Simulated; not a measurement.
# The 1T-PtSe2 monolayer between two gates

Aim: charge, voltage and capacitance of the 1T-PtSe2 monolayer in a field-effect set-up.

Main program and level: unnamed code; plane-wave DFT, PBE-D3(BJ), built-in PAW.

### Step 1. Set-up

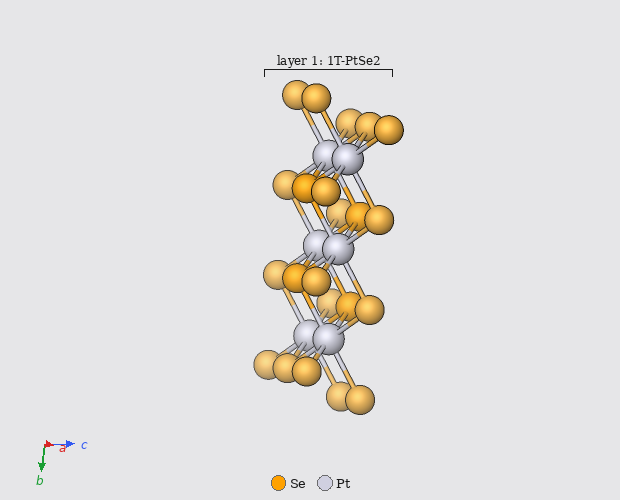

The starting structure, seen from the side, with the c axis across the page (selenium orange, platinum light grey). 1×2×1 cells are drawn. Some periodic images of atoms are drawn too.

The cell holds 3 atoms: 2 Se and 1 Pt. Cell: a = 3.750 Å, b = 3.750 Å, c = 35.568 Å, α = 90.0°, β = 90.0°, γ = 120.0°. Vacuum lies along c.

Coordinates:

```cif
data_structure
_symmetry_space_group_name_H-M 'P 1'
_symmetry_Int_Tables_number 1
_cell_length_a 3.7500
_cell_length_b 3.7500
_cell_length_c 35.5677
_cell_angle_alpha 90.000
_cell_angle_beta 90.000
_cell_angle_gamma 120.000
_cell_volume 433.16
loop_
_atom_site_label
_atom_site_type_symbol
_atom_site_fract_x
_atom_site_fract_y
_atom_site_fract_z
_atom_site_occupancy
Se1 Se 0.66667 0.33333 0.46812 1
Pt2 Pt 0.00000 0.00000 0.50000 1
Se3 Se 0.33333 0.66667 0.53188 1
```

### Step 2. Relaxing the slab

The starting cell is a guess, so the in-plane lattice and the atoms are relaxed first, with the slab cut off from its images along the normal.

File input.yaml:

```yaml
crystal:
  lattice:
    - [3.75, 0.0, 0.0]
    - [-1.875, 3.2475952642, 0.0]
    - [0.0, 0.0, 35.5677177975]
  atoms:
    - { symbol: Se, position: [0.6666666667, 0.3333333333, 0.4681211231] }
    - { symbol: Pt, position: [0.0, 0.0, 0.5] }
    - { symbol: Se, position: [0.3333333333, 0.6666666667, 0.5318788769] }
  periodic: [true, true, false]
kpoints:
  mp_grid: { grid: [12, 12, 1] }
hamiltonian:
  xc: pbe
  dispersion: d3bj
scf:
  occupations: { method: fermi_dirac, width: 0.05 }
  convergence: { dr2_threshold: 1.0e-09 }
relax:
  f_tol: 0.004
  max_steps: 90
  cell: {}
output:
  write_potential: true
  write_density: true
  volumetric_format: npy
```

Started as:

```
$ dft run input.yaml --threads 4 --pin off --max-ram 16384MiB --backend cpu --events-out ev --progress --plain --runs-dir out
```

Numbers of over 12 decimals in the logs are rounded to 6 here.

The log of the run:

```text
Warning: relax.cell: scf.convergence.dr2_threshold = 1e-9 eV is looser than the 1.99339654321e-10 eV advised for a relaxation that steers and ends on the stress (1e-10 eV for each atom of the cell: 3, times the square of relax.cell.stress_2d_tol = 0.05 N/m over 12.3 Å (the atoms' height at the walk's start and 5 Å past either face), 4.076e-2 GPa, over a crystal's default 0.05). What an SCF threshold leaves in a stress goes as its square root, and in the free energy as the threshold itself, and one threshold admits the most on a small cell: [figures from the program's tests cut] Set scf.convergence.dr2_threshold to 1.99339654321e-10 eV or tighter. [rest of the remark cut]
Engine: dft, aarch64-unknown-linux-gnu
Pseudopotentials: kind: paw
Pseudopotential: Se, paw, valence charge 16, recommended cutoff 420 eV (normal), Se.paw
Pseudopotential: Pt, paw, valence charge 18, recommended cutoff 420 eV (normal), Pt.paw
Functional definition: PBE
  parameter kappa = 0.804
  parameter beta = 0.066725
  exchange = pbe_x(kappa = kappa, mu = beta*pi^2/3)
  correlation = pbe_c(beta = beta)
Crystal: 3 atoms, lattice volume = 433.161 Å³
Basis set: ecut = 420 eV, 8519 PW (Γ), exchange–correlation on 54×54×480 points (8 copies of the dense FFT grid, shifted against one another)
Bands: 30, of which v1, the nominal top of the filled ones, is band 25 counted from 1 (24 counted from 0)
Symmetry: 12 space group operations
Space group: P-3m1 (ITA 164), of the structure as read, at distance tolerance 7.6e-5 Å
k-points: 19 of 144
Non-local potential: Se, projectors of the file, l = 0: 2, l = 1: 2, l = 2: 3, l = 3: 1
Non-local potential: Pt, projectors of the file, l = 0: 3, l = 1: 2, l = 2: 2, l = 3: 1
PAW form: soft (Blöchl's): semilocal exchange-correlation on the pseudo side does not see the compensation charge
PAW one-centre angular grid: Se, 590 points (default); XC on 64 Gauss nodes
PAW one-centre angular grid: Pt, 590 points (default); XC on 64 Gauss nodes
Initial density: superposition of atomic densities (neutral atoms: chi_scale 0, normalization atom), corrected by the library's trained network
Initial wavefunctions: pseudopotential atomic-orbital guess
Functional: x = pbe(κ = 0.804, μ = 0.219515), c = pbe(β = 0.066725)
SCF iter   1: F=—  HF=-23462.901114 eV  |F-HF|=—  |Δ(HF+E_count)|=         —  Δρ=1.40e-3  dr2=9.14e-3  ethr=1.77e-3  ⟨swp⟩=13.9  Hψ=3775  notcnv=0
preconditioner: auto → Resta (q_TF=auto, 1.904 Å⁻¹)  ε∞=1.7  [insulator: Δε(μ)=1.153 eV  Ē_g=9.910 eV  σ=0.050 eV  W_gap=1.00  n_scr=20 (ndim 8)  ℏωp=8.4 eV  f_vac=0.830  D(μ)=0.00/eV (n_scr^D=0)  ε∞_Penn≈1.7  vacuum switching on, ρ_ref=7.1e-3 e/Å³]
SCF iter   2: F=—  HF=-23462.892899 eV  |F-HF|=—  |Δ(HF+E_count)|=   8.21e-3  Δρ=5.61e-4  dr2=9.16e-4  ethr=1.83e-5  ⟨swp⟩=4.1  Hψ=1653  notcnv=0  defer=6
SCF iter   3: F=—  HF=-23462.893001 eV  |F-HF|=—  |Δ(HF+E_count)|=   1.02e-4  Δρ=1.41e-4  dr2=4.59e-5  ethr=1.83e-6  ⟨swp⟩=3.0  Hψ=990  notcnv=0  defer=6
SCF iter   4: F=—  HF=-23462.893049 eV  |F-HF|=—  |Δ(HF+E_count)|=   4.84e-5  Δρ=4.15e-5  dr2=8.52e-6  ethr=9.17e-8  ⟨swp⟩=3.1  Hψ=1305  notcnv=0  defer=6
SCF iter   5: F=—  HF=-23462.893054 eV  |F-HF|=—  |Δ(HF+E_count)|=   4.45e-6  Δρ=2.66e-5  dr2=4.55e-6  ethr=1.70e-8  ⟨swp⟩=4.1  Hψ=1416  notcnv=0  defer=6
SCF iter   6: F=—  HF=-23462.893116 eV  |F-HF|=—  |Δ(HF+E_count)|=   6.25e-5  Δρ=1.15e-5  dr2=7.81e-7  ethr=9.11e-9  ⟨swp⟩=2.0  Hψ=673  notcnv=0  defer=6
SCF iter   7: F=—  HF=-23462.893116 eV  |F-HF|=—  |Δ(HF+E_count)|=   6.46e-8  Δρ=2.87e-6  dr2=5.22e-8  ethr=1.56e-9  ⟨swp⟩=3.0  Hψ=891  notcnv=0  defer=6
SCF iter   8: F=—  HF=-23462.893116 eV  |F-HF|=—  |Δ(HF+E_count)|=   5.07e-9  Δρ=4.76e-7  dr2=1.45e-9  ethr=1.04e-10  ⟨swp⟩=2.8  Hψ=944  notcnv=0  defer=6
SCF iter   9: F=-23462.893116 eV  HF=-23462.893116 eV  |F-HF|=3.49e-10  |Δ(HF+E_count)|=  6.69e-10  Δρ=8.37e-8  dr2=3.68e-11  ethr=2.00e-12  ⟨swp⟩=12.5  Hψ=4295  notcnv=0
SCF 1 converged in 9 iterations: F = -23462.893116 eV  dr2 = 3.68e-11
  greatest PAW one-centre occupation: 1.000 electrons in one spin orbital (limit 2), on the Pt atom at site 1 (counted from 0), in its partial waves of l = 0
relax step   1: F+E_penalty+E_count = -23462.89311617 eV  Δ(F+E_penalty+E_count) = +0.000e0 eV  max|allowed force component| = 2.134e0 eV/Å  Δτ_max = 0.0000 Å  P = +5.448 N/m  Ω = 433.161 Å³  fix = [c, alpha, beta]  reactions: c +0.000 N/m  (9 SCF iters, accepted)
Crystal: 3 atoms, lattice volume = 434.381 Å³
Initial density: handed on by an earlier stage of this run
Initial wavefunctions: those handed on with the density
iter 1 solved again at ethr=1.21e-4 eV; its pass at ethr=3.10e-3 eV (dr2=6.06e-2 eV) is discarded
SCF iter   1: F=—  HF=-23463.233078 eV  |F-HF|=—  |Δ(HF+E_count)|=         —  Δρ=5.00e-3  dr2=6.14e-2  ethr=1.21e-4  ⟨swp⟩=2.8  Hψ=3756  notcnv=0
preconditioner: auto → Resta (q_TF=auto, 1.903 Å⁻¹)  ε∞=1.8  [insulator: Δε(μ)=1.348 eV  Ē_g=9.231 eV  σ=0.050 eV  W_gap=1.00  n_scr=20 (ndim 8)  ℏωp=8.4 eV  f_vac=0.819  D(μ)=0.00/eV (n_scr^D=0)  ε∞_Penn≈1.8  vacuum switching on, ρ_ref=6.2e-3 e/Å³]
SCF iter   2: F=—  HF=-23463.225701 eV  |F-HF|=—  |Δ(HF+E_count)|=   7.38e-3  Δρ=2.76e-3  dr2=2.36e-2  ethr=1.21e-4  ⟨swp⟩=3.9  Hψ=1255  notcnv=0
SCF iter   3: F=—  HF=-23463.227294 eV  |F-HF|=—  |Δ(HF+E_count)|=   1.59e-3  Δρ=1.81e-3  dr2=2.20e-2  ethr=4.72e-5  ⟨swp⟩=2.9  Hψ=984  notcnv=0
SCF iter   4: F=—  HF=-23463.224119 eV  |F-HF|=—  |Δ(HF+E_count)|=   3.17e-3  Δρ=3.60e-4  dr2=4.08e-4  ethr=4.39e-5  ⟨swp⟩=2.9  Hψ=1004  notcnv=0  defer=3
SCF iter   5: F=—  HF=-23463.224147 eV  |F-HF|=—  |Δ(HF+E_count)|=   2.80e-5  Δρ=8.48e-5  dr2=2.54e-5  ethr=8.15e-7  ⟨swp⟩=3.4  Hψ=1043  notcnv=0  defer=3
SCF iter   6: F=—  HF=-23463.224110 eV  |F-HF|=—  |Δ(HF+E_count)|=   3.69e-5  Δρ=1.84e-5  dr2=2.62e-6  ethr=5.09e-8  ⟨swp⟩=3.4  Hψ=1126  notcnv=0  defer=3
SCF iter   7: F=—  HF=-23463.224169 eV  |F-HF|=—  |Δ(HF+E_count)|=   5.86e-5  Δρ=6.64e-6  dr2=2.47e-7  ethr=5.23e-9  ⟨swp⟩=3.7  Hψ=1255  notcnv=0  defer=3
SCF iter   8: F=—  HF=-23463.224169 eV  |F-HF|=—  |Δ(HF+E_count)|=   1.54e-7  Δρ=1.90e-6  dr2=2.27e-8  ethr=4.93e-10  ⟨swp⟩=2.9  Hψ=883  notcnv=0  defer=3
SCF iter   9: F=-23463.224169 eV  HF=-23463.224169 eV  |F-HF|=6.48e-10  |Δ(HF+E_count)|=   6.79e-9  Δρ=3.67e-7  dr2=8.40e-10  ethr=2.00e-12  ⟨swp⟩=10.9  Hψ=4794  notcnv=0
SCF 2 converged in 9 iterations: F = -23463.224169 eV  dr2 = 8.40e-10
relax step   2: F+E_penalty+E_count = -23463.22416889 eV  Δ(F+E_penalty+E_count) = -3.311e-1 eV  max|allowed force component| = 3.425e-1 eV/Å  Δτ_max = 0.1948 Å  P = -2.085 N/m  Ω = 434.381 Å³  energy of the carried Pulay correction = -3.882e-5 eV  fix = [c, alpha, beta]  reactions: c -0.000 N/m  (9 SCF iters, accepted)
Crystal: 3 atoms, lattice volume = 434.011 Å³
iter 1 solved again at ethr=2.53e-6 eV; its pass at ethr=3.10e-3 eV (dr2=1.26e-3 eV) is discarded
SCF iter   1: F=—  HF=-23463.235598 eV  |F-HF|=—  |Δ(HF+E_count)|=         —  Δρ=6.69e-4  dr2=1.17e-3  ethr=2.53e-6  ⟨swp⟩=3.1  Hψ=2979  notcnv=0
preconditioner: auto → Resta (q_TF=auto, 1.903 Å⁻¹)  ε∞=1.8  [insulator: Δε(μ)=1.414 eV  Ē_g=9.285 eV  σ=0.050 eV  W_gap=1.00  n_scr=20 (ndim 8)  ℏωp=8.4 eV  f_vac=0.822  D(μ)=0.00/eV (n_scr^D=0)  ε∞_Penn≈1.8  vacuum switching on, ρ_ref=6.3e-3 e/Å³]
SCF iter   2: F=—  HF=-23463.235456 eV  |F-HF|=—  |Δ(HF+E_count)|=   1.42e-4  Δρ=3.71e-4  dr2=4.72e-4  ethr=2.35e-6  ⟨swp⟩=3.4  Hψ=1064  notcnv=0
SCF iter   3: F=—  HF=-23463.235462 eV  |F-HF|=—  |Δ(HF+E_count)|=   6.07e-6  Δρ=2.45e-4  dr2=3.68e-4  ethr=9.45e-7  ⟨swp⟩=2.8  Hψ=879  notcnv=0
SCF iter   4: F=—  HF=-23463.235416 eV  |F-HF|=—  |Δ(HF+E_count)|=   4.66e-5  Δρ=4.67e-5  dr2=7.22e-6  ethr=7.36e-7  ⟨swp⟩=2.8  Hψ=826  notcnv=0
SCF iter   5: F=—  HF=-23463.235402 eV  |F-HF|=—  |Δ(HF+E_count)|=   1.38e-5  Δρ=1.23e-5  dr2=6.65e-7  ethr=1.44e-8  ⟨swp⟩=3.6  Hψ=1112  notcnv=0
SCF iter   6: F=—  HF=-23463.235461 eV  |F-HF|=—  |Δ(HF+E_count)|=   5.92e-5  Δρ=3.00e-6  dr2=7.97e-8  ethr=1.33e-9  ⟨swp⟩=3.2  Hψ=992  notcnv=0
SCF iter   7: F=—  HF=-23463.235461 eV  |F-HF|=—  |Δ(HF+E_count)|=   2.20e-8  Δρ=1.31e-6  dr2=1.51e-8  ethr=1.59e-10  ⟨swp⟩=3.9  Hψ=1249  notcnv=0
SCF iter   8: F=-23463.235461 eV  HF=-23463.235461 eV  |F-HF|=8.88e-10  |Δ(HF+E_count)|=   5.69e-9  Δρ=2.69e-7  dr2=4.05e-10  ethr=2.00e-12  ⟨swp⟩=10.4  Hψ=4446  notcnv=0
SCF 3 converged in 8 iterations: F = -23463.235461 eV  dr2 = 4.05e-10
relax step   3: F+E_penalty+E_count = -23463.23546122 eV  Δ(F+E_penalty+E_count) = -1.129e-2 eV  max|allowed force component| = 4.246e-2 eV/Å  Δτ_max = 0.0263 Å  P = -1.254 N/m  Ω = 434.011 Å³  energy of the carried Pulay correction = -2.709e-5 eV  fix = [c, alpha, beta]  reactions: c -0.000 N/m  (8 SCF iters, accepted)
[...]
relax step   4: F+E_penalty+E_count = -23463.24517751 eV  Δ(F+E_penalty+E_count) = -9.716e-3 eV  max|allowed force component| = 1.199e-2 eV/Å  Δτ_max = 0.0114 Å  P = -0.403 N/m  Ω = 427.272 Å³  energy of the carried Pulay correction = +1.890e-4 eV  fix = [c, alpha, beta]  reactions: c -0.000 N/m  (8 SCF iters, accepted)
[...]
relax step   5: F+E_penalty+E_count = -23463.24687179 eV  Δ(F+E_penalty+E_count) = -1.694e-3 eV  max|allowed force component| = 1.472e-3 eV/Å  Δτ_max = 0.0109 Å  P = +0.013 N/m  Ω = 423.164 Å³  energy of the carried Pulay correction = +3.224e-4 eV  fix = [c, alpha, beta]  reactions: c +0.000 N/m  (7 SCF iters, accepted)
Basis set: ecut = 420 eV, 8303 PW (Γ), exchange–correlation on 50×50×480 points (8 copies of the dense FFT grid, shifted against one another)
Initial wavefunctions: pseudopotential atomic-orbital guess (no wavefunctions were taken with the density)
iter 1 solved again at ethr=5.27e-7 eV; its pass at ethr=3.10e-3 eV (dr2=2.64e-4 eV) is discarded
SCF iter   1: F=—  HF=-23463.246551 eV  |F-HF|=—  |Δ(HF+E_count)|=         —  Δρ=1.66e-5  dr2=1.89e-7  ethr=5.27e-7  ⟨swp⟩=6.1  Hψ=5794  notcnv=0
eigensolver tolerance schedule: the retry pair's looser diagonalisation over-reported the residual by 1393.43 of it (diagonalisation noise at 0.31 of the residual, at the tolerance the schedule requests for it); recorded, not acted on — ethr = c·dr2/N_el stays at c = 1.0e-1
preconditioner: auto → Resta (q_TF=auto, 1.911 Å⁻¹)  ε∞=1.8  [insulator: Δε(μ)=1.379 eV  Ē_g=9.367 eV  σ=0.050 eV  W_gap=1.00  n_scr=20 (ndim 8)  ℏωp=8.5 eV  f_vac=0.820  D(μ)=0.00/eV (n_scr^D=0)  ε∞_Penn≈1.8  vacuum switching on, ρ_ref=6.4e-3 e/Å³]
SCF iter   2: F=—  HF=-23463.246571 eV  |F-HF|=—  |Δ(HF+E_count)|=   2.01e-5  Δρ=8.21e-6  dr2=5.18e-8  ethr=3.78e-10  ⟨swp⟩=4.8  Hψ=1710  notcnv=0
SCF iter   3: F=—  HF=-23463.246571 eV  |F-HF|=—  |Δ(HF+E_count)|=   3.83e-8  Δρ=3.35e-6  dr2=6.86e-8  ethr=1.04e-10  ⟨swp⟩=3.0  Hψ=1247  notcnv=0
SCF iter   4: F=—  HF=-23463.246571 eV  |F-HF|=—  |Δ(HF+E_count)|=   1.07e-8  Δρ=1.03e-6  dr2=1.18e-9  ethr=1.04e-10  ⟨swp⟩=3.2  Hψ=946  notcnv=0
SCF iter   5: F=-23463.246571 eV  HF=-23463.246571 eV  |F-HF|=8.73e-11  |Δ(HF+E_count)|=   1.48e-9  Δρ=2.56e-7  dr2=8.86e-11  ethr=2.00e-12  ⟨swp⟩=17.2  Hψ=4580  notcnv=0
SCF 6 converged in 5 iterations: F = -23463.246571 eV  dr2 = 8.86e-11
relax step   6: F+E_penalty+E_count = -23463.24657074 eV  Δ(F+E_penalty+E_count) = +3.011e-4 eV  max|allowed force component| = 1.563e-3 eV/Å  Δτ_max = 0.0000 Å  P = +0.012 N/m  Ω = 423.164 Å³  fix = [c, alpha, beta]  reactions: c +0.000 N/m  stress off target by 1.22e-2 N/m on what of the cell is left free  SCF on the basis re-selected at this cell (its energy is not comparable with the rows above)  (5 SCF iters)
basis re-selected at this cell: Δ(F+E_penalty+E_count) = +3.011e-4 eV, ΔP = -0.001 N/m vs the last step (what re-selecting the basis moved, of the pressure what is left beyond the Pulay correction that the steps carried, after the strain that the cell walked since its last selection, with what the two solves' SCF thresholds leave and, on support functions, any second-order correction that the steps lacked; it is no measure of the basis error at this ecutwfc). The dense FFT grid was sized anew with the basis: this SCF ran on 25×25×240 points, the steps before it on 27×27×240, so part of this shift can come from that change (see relax.cell in the input reference). [rest of the remark cut]
SCF converged after 5 iterations
Free energy (F): -23463.246571 eV
Harris-Foulkes:  -23463.246571 eV  (|F-HF|=8.73e-11)
Internal energy: -23463.246570 eV  (E = F + TS)
E sigma→0 (E₀):  -23463.246571 eV
Entropy (-TS):   -0.000000 eV (-0.000 meV/atom)
Fermi energy:    -4.941990 eV
--- Per-component energies (eV) ---
  E_band       = -1846.878334
  E_kinetic    = 873.346212
  E_local      = -150353.707818  (includes V_loc(G=0)·N_el)
  E_nonlocal   = -990.959614
  E_hartree    = 74488.021943
  E_xc         = -469.810391
  E_vxc        = -498.652863  (∫ρ·V_xc dr)
  E_paw        = -13277.691160  (= ΣΔE_a)
  E_vpaw       = 147.052081  (= ΣTr[D̂ρ^β])
  E_aug_tail   = -0.000983  (compensation charges beyond the density's cutoff)
  E_ewald      = 66268.451109
  E_disp       = -0.895868  (pairwise vdW)
  E_smearing   = -0.000000  (= −TS)
  E_closure    = -0.000000  (closes the sum)
  Σ components = -23463.246571   (vs F -23463.246571, Δ=0.00e0)
--- Forces (eV/Å), atoms counted from 1 ---
  atom   1  Se    -0.00000000     0.00000000    -0.00156299
  atom   2  Pt    -0.00000000     0.00000000     0.00000000
  atom   3  Se    -0.00000000     0.00000000     0.00156299
  max |Σ_I F_I| component: 1.04e-17 eV/Å
--- 2D stress c σ (N/m, compression-positive) ---
        0.012201       0.000000       0.000000
        0.000000       0.012201      -0.000000
        0.000000      -0.000000       0.000000
  P = ½ c Tr σ = 0.0122 N/m
--- Band table (eV; the first three rows and the last of 19) ---
  k-point 0: bands = [... 21 lower, -6.9569, -6.3278, -5.6532, -5.6532, -2.6882, -2.6882, -1.1462, -0.4468, ... 1 higher]
  k-point 1: bands = [... 21 lower, -7.1963, -6.1966, -5.7138, -5.6491, -3.1882, -2.8023, -0.8886, -0.3252, ... 1 higher]
  k-point 2: bands = [... 21 lower, -7.6440, -5.9421, -5.8567, -5.7196, -4.0181, -3.0090, -0.3471, -0.0400, ... 1 higher]
  k-point 18: bands = [... 21 lower, -8.1864, -7.9631, -6.6346, -6.6346, -3.8765, -3.8765, 0.3941, 2.4579, ... 1 higher]
  the weakly bound empty levels are not read free of the cell's end (no_gap_told)
--- Relaxed structure (5 steps of the walk, 5 accepted, 1 SCFs on fresh bases) ---
  F+E_penalty+E_count = -23463.24657074 eV   max|allowed force component| = 1.563e-3 eV/Å   (the final SCF, on the basis selected at the relaxed cell)
  cell:  # Å, volume = 423.1638 Å³
    - [3.706474, 0, 0]
    - [-1.853237, 3.209901, 0]
    - [0, 0, 35.5677177975]
  atoms:
    - { symbol: Se, position: [0.666667, 0.333333, 0.462755] }
    - { symbol: Pt, position: [0, 0, 0.500000] }
    - { symbol: Se, position: [0.333333, 0.666667, 0.537245] }
```

Wall time 26 s (4 threads of Arm Neoverse V1, shared host); peak memory 0.83 GiB.

Relaxation path:

```csv
step,energy less that of the first step (eV),largest force component (eV/Å),volume (Å³)
1,0.0000,2.1337,433.16
2,-0.3311,0.3425,434.38
3,-0.3423,0.0425,434.01
4,-0.3521,0.0120,427.27
5,-0.3538,0.0015,423.16
6*,-0.3535,0.0016,423.16
```

Relaxation steps marked * repeat the geometry before them on a plane-wave basis chosen anew for their cell, so energy and pressure can jump there.

Forces are held to the 12 operations that the run works with; a distortion that breaks them can't arise in this run.

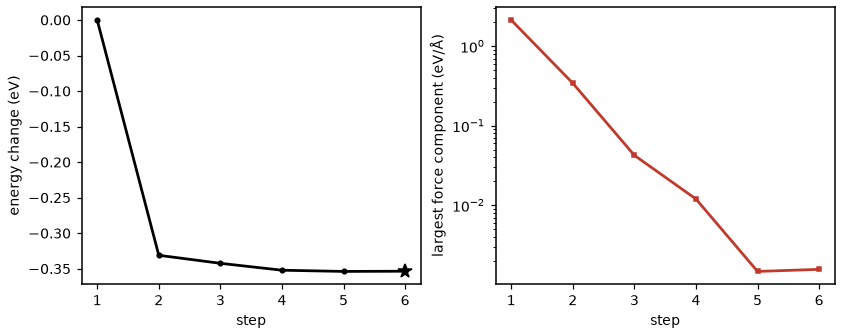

Energy and largest force along the relaxation. Stars mark steps on a basis chosen anew.

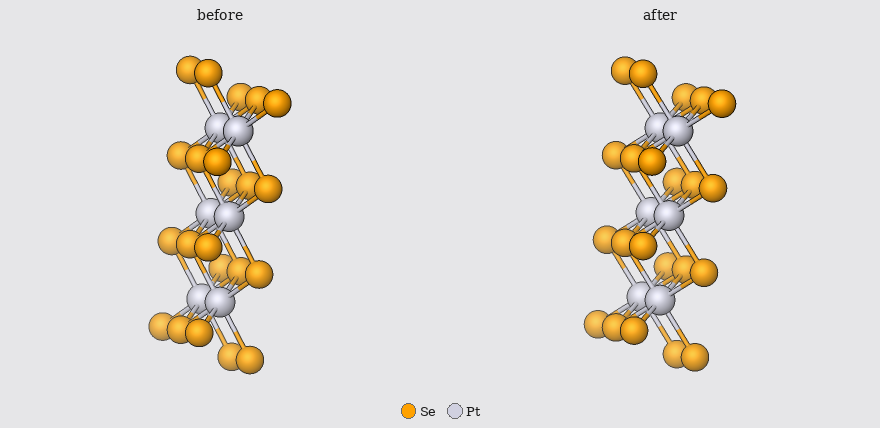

Before and after, at one scale.

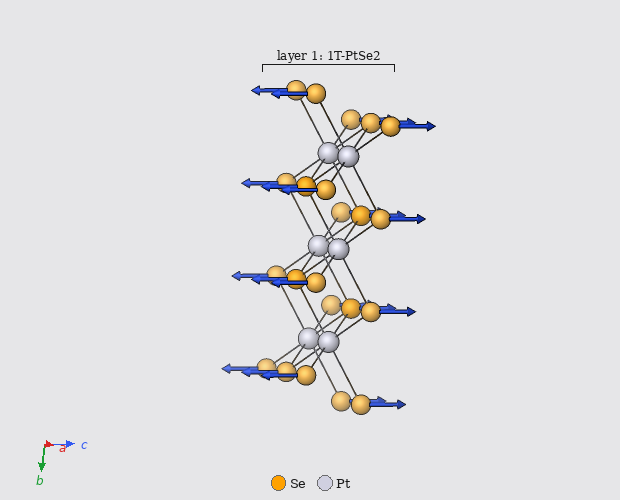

Displacements in the relaxation, exaggerated, measured against the changing cell; the longest in the cell stands for 0.19 Å. 1×2×1 cells are drawn. Some periodic images of atoms are drawn too.

```csv
cell as run,before,after,change
a (Å),3.750,3.706,-1.2 %
b (Å),3.750,3.706,-1.2 %
```

The atoms that moved most (Å, along periodic axes as changes of fractional coordinates times the final cell, across vacuum about the mean position):

```csv
atom,dx,dy,dz,length
Se1,0.000,0.000,-0.191,0.191
Se3,0.000,0.000,0.191,0.191
```

The relaxed structure:

```xyz
3
Lattice="3.7065 0.0000 0.0000 -1.8532 3.2099 0.0000 0.0000 0.0000 35.5677" Properties=species:S:1:pos:R:3
Se    1.8532    1.0700   16.4591
Pt    0.0000    0.0000   17.7839
Se    0.0000    2.1399   19.1086
```

The lattice constant a goes from 3.750 to 3.706 Å.

(Continued in part 2 of 4.)

[Logs are printed without paths, hosts, clocks, repeated set-up lines and the standing remarks that a program may print on its own settings, such as how far it seeks lower states.]

[Hosts, paths, dates, database ids (printed as entryN), source tags and the programs' standing remarks are cut or masked in the printed files.]

[Maps of the electrostatic potential energy from the program leave out the sawtooth potential of an applied field or a dipole correction, so their vacuum need not be flat; planar profiles and work functions include it.]
